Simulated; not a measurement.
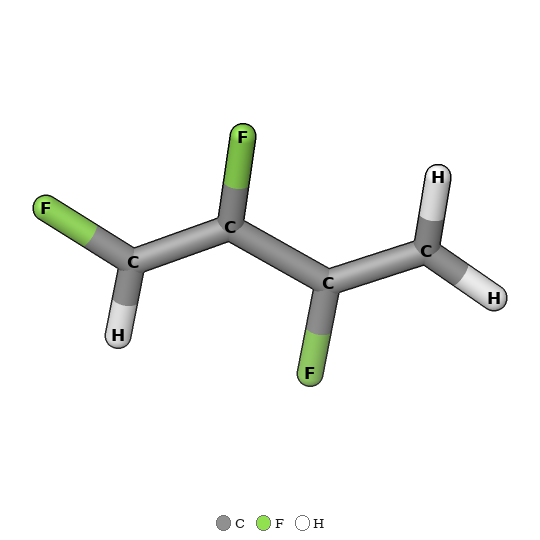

The picture shows the input geometry.

The calculation was set up as follows.

```yaml
crystal:
  periodic: [false, false, false]
  atoms:
    - {symbol: C, position_ang: [0.886357, -0.382499, -1.613640]}
    - {symbol: C, position_ang: [0.028617, -0.439855, -0.607685]}
    - {symbol: F, position_ang: [-0.954525, -1.350960, -0.587038]}
    - {symbol: C, position_ang: [0.016894, 0.420785, 0.559956]}
    - {symbol: F, position_ang: [0.975105, 1.344845, 0.587958]}
    - {symbol: C, position_ang: [-0.865862, 0.328167, 1.550305]}
    - {symbol: F, position_ang: [-0.823694, 1.146057, 2.592428]}
    - {symbol: H, position_ang: [0.809158, -1.073209, -2.441470]}
    - {symbol: H, position_ang: [1.669678, 0.360410, -1.607397]}
    - {symbol: H, position_ang: [-1.658730, -0.404941, 1.569483]}
basis:
  gaussian: {orbitals: def2-SVP}
hamiltonian: {xc: {name: PBE}}
correlation: {method: rpa}
md: {timestep: 1 fs, n_steps: 30, ensemble: nvt_langevin, temperature: 700, initial_velocities: maxwell_boltzmann, friction: 0.01, seed: 839}
```

Command:

```sh
dft run in.yaml --threads 4 --pin off --events-out ev --progress --plain --max-ram 10444MiB
```

Result:

```
Error: forces are implemented only for Hartree–Fock and Kohn–Sham states of molecules, for MP2, coupled cluster and FCI on these and for active spaces without a correction or with SC-NEVPT2: ask for no forces
```

The input was rejected before any iteration.

The calculation behind this (10 atoms in its input) lasted 0.05 s of wall time on 4 threads of Arm Neoverse V1. The host was shared, and the program was a development build.
